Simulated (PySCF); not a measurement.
Excited-state calculation of C$_{6}$H$_{5}$BrO

C$_{6}$H$_{5}$BrO, SMILES C=Cc1ccc(Br)o1, computed with TDDFT CAM-B3LYP/def2-SVPD, vertical, gas phase, core orbitals frozen in the response (PySCF 2.14.0).

The geometry comes from this level: GFN2-xTB. It belongs to a series of runs on one base structure; here: H on C replaced by Br.

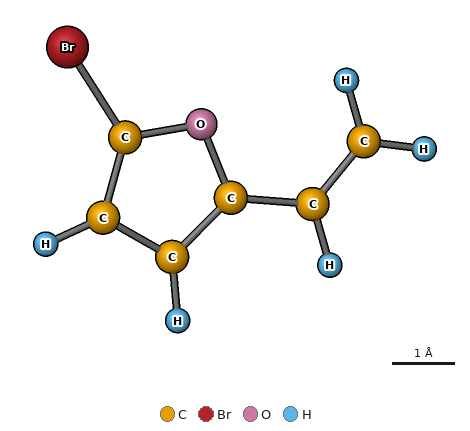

*The structure as given in the input (ball-and-stick view, seen at a tilt).*

Key numbers

- outcome: converged
- total energy: −2880.427737 hartree
- HOMO: −7.37 eV
- LUMO: −0.11 eV
- dipole moment: 1.65 D
- mean polarisability: 99.90 a.u.
- lowest singlet excitation: 4.78 eV
- hardware: 1 CPU thread, shared host
- wall time: 2.6 min
- peak memory: 1 GiB

Notes

Spin–orbit coupling is left out, which matters for the heavy atoms.

Input
```
{"job": {"kind": "uv", "xc": "CAM-B3LYP", "basis": "def2-SVPD", "nstates": 8, "ntriplets": 3}, "charge": 0, "multiplicity": 1}
C      2.368503     0.836466     0.104746
C      1.602115    -0.218611    -0.154687
C      0.164135    -0.216291    -0.073287
C     -0.740981    -1.223661    -0.308171
C     -2.025432    -0.683388    -0.082268
C     -1.803411     0.613770     0.274018
Br    -2.993354     1.976581     0.730029
O     -0.498818     0.912992     0.286046
H      1.941849     1.779839     0.400161
H      3.440107     0.787484     0.030146
H      2.029602    -1.166053    -0.451109
H     -0.515105    -2.226903    -0.605550
H     -2.973599    -1.171737    -0.167803
```

The first line tells a small driver script what to run in PySCF; the rest is the geometry in Å.

Launch command:
```bash
OMP_NUM_THREADS=1 python <driver script> task.json out
```

What the program printed
```
coarse grid: 55952 points
cycle   1  E = -2880.3520463915  dE =  6.741e-01  |g| = 5.635e-01  |ddm| = 9.724e+00
cycle   2  E = -2880.3332907289  dE =  1.876e-02  |g| = 6.829e-01  |ddm| = 2.239e+00
cycle   3  E = -2880.4264907379  dE = -9.320e-02  |g| = 6.899e-02  |ddm| = 1.270e+00
cycle   4  E = -2880.4273714760  dE = -8.807e-04  |g| = 3.832e-02  |ddm| = 2.003e-01
cycle   5  E = -2880.4276903144  dE = -3.188e-04  |g| = 1.073e-02  |ddm| = 1.019e-01
cycle   6  E = -2880.4277212770  dE = -3.096e-05  |g| = 3.734e-03  |ddm| = 3.791e-02
cycle   7  E = -2880.4277251613  dE = -3.884e-06  |g| = 1.156e-03  |ddm| = 8.191e-03
final grid: 118392 points
cycle   8  E = -2880.4277362690  dE = -1.185e-07  |g| = 1.287e-03  |ddm| = 8.591e-03
cycle   9  E = -2880.4277358916  dE =  3.775e-07  |g| = 1.902e-03  |ddm| = 6.136e-03
cycle  10  E = -2880.4277367149  dE = -8.233e-07  |g| = 1.218e-04  |ddm| = 3.810e-03
cycle  11  E = -2880.4277367192  dE = -4.375e-09  |g| = 6.917e-05  |ddm| = 3.325e-04
cycle  12  E = -2880.4277367215  dE = -2.245e-09  |g| = 2.408e-05  |ddm| = 2.939e-04
cycle  13  E = -2880.4277367216  dE = -1.564e-10  |g| = 3.678e-06  |ddm| = 6.957e-05
```

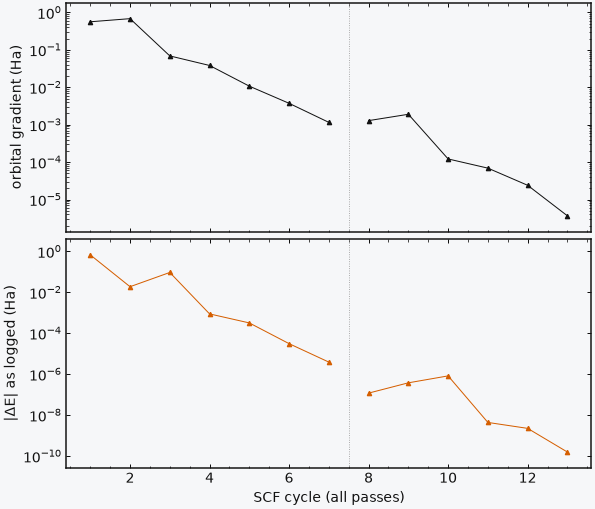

*Convergence of the self-consistent field: orbital gradient and size of the energy change against the SCF cycle. The dotted line marks the change from a coarse to the final integration grid.*

The first 7 cycles use a coarse grid, the final grid takes over at cycle 8, and the field converges after 13 cycles in all.

```
converged SCF energy = -2880.4277367216

Static polarisability (au): isotropic 99.899, principal 59.279 101.943 138.474

Singlet excitations
state   eV       nm        f      main configurations
  1   4.7776    259.5   0.48939   H->L 0.97
  2   5.2140    237.8   0.00021   H->L+1 0.80
  3   5.9881    207.1   0.00001   H->L+2 0.93
  4   6.2965    196.9   0.02230   H->L+4 0.60, H-1->L 0.23
  5   6.6053    187.7   0.00518   H->L+3 0.53, H->L+5 0.36
  6   6.8126    182.0   0.00960   H->L+5 0.56, H->L+3 0.35
  7   6.9317    178.9   0.09546   H-2->L+1 0.65, H-1->L 0.17
  8   6.9994    177.1   0.35808   H-1->L 0.48, H-2->L+1 0.23, H->L+4 0.20

Triplet excitations (Tamm-Dancoff, eV): 2.8789 4.5105 4.7610
```

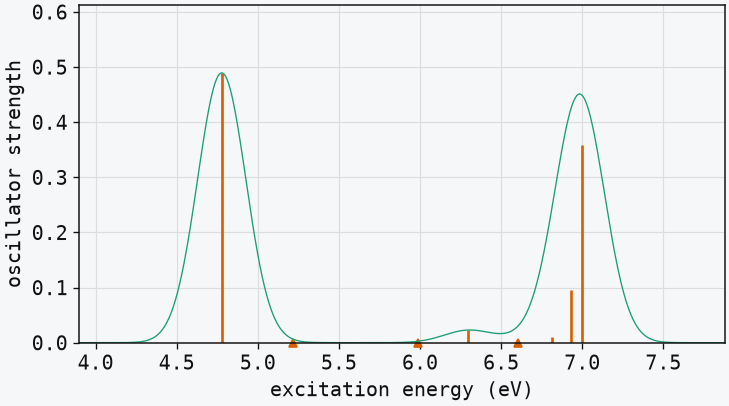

*Computed excitations as sticks (degenerate states added up, dark ones marked on the axis), with a Gaussian envelope of 0.35 eV full width at half maximum, scaled to the tallest.*

Of the 8 states the lowest lies at 4.78 eV (f = 0.489); the strongest line is at 4.78 eV, or 260 nm (f = 0.489).

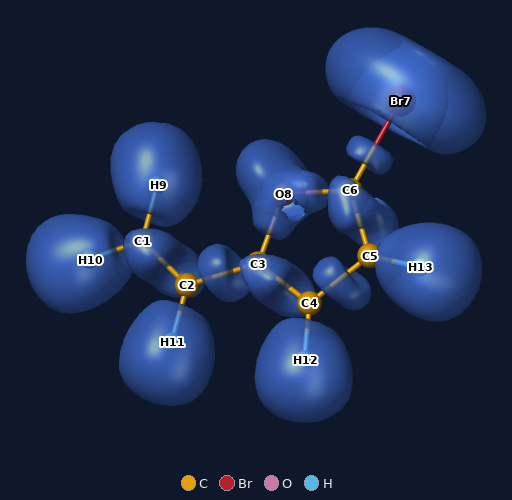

*Isosurface of the ELF at 0.75 (blue), seen at an oblique angle. Core shells and regions of very low density are left out.*

Values along some short contacts: C–C (1.33 Å): the ELF peaks at about 0.95 between the atoms; a multiple bond by its length, whose ELF region spreads away from the axis.

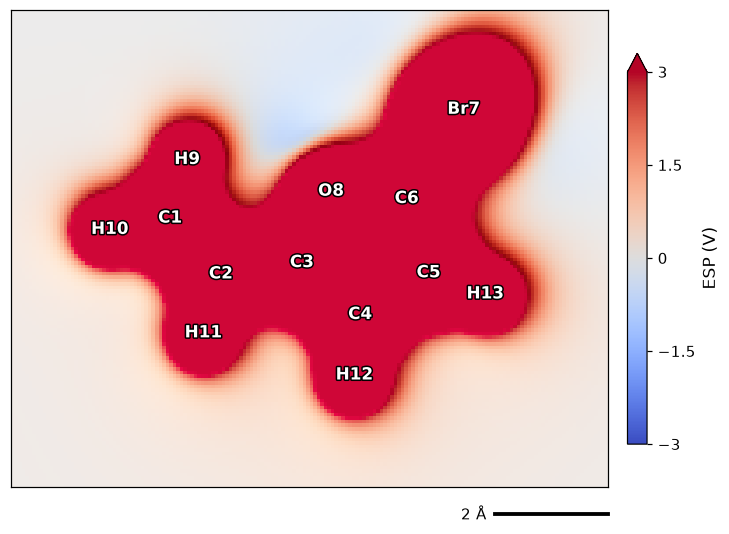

*Electrostatic potential on the molecular plane.*

Atoms in the plane: C, Br, O and H.

Hardware: one thread of Intel Xeon at 2.5 GHz. The machine was shared with other jobs.
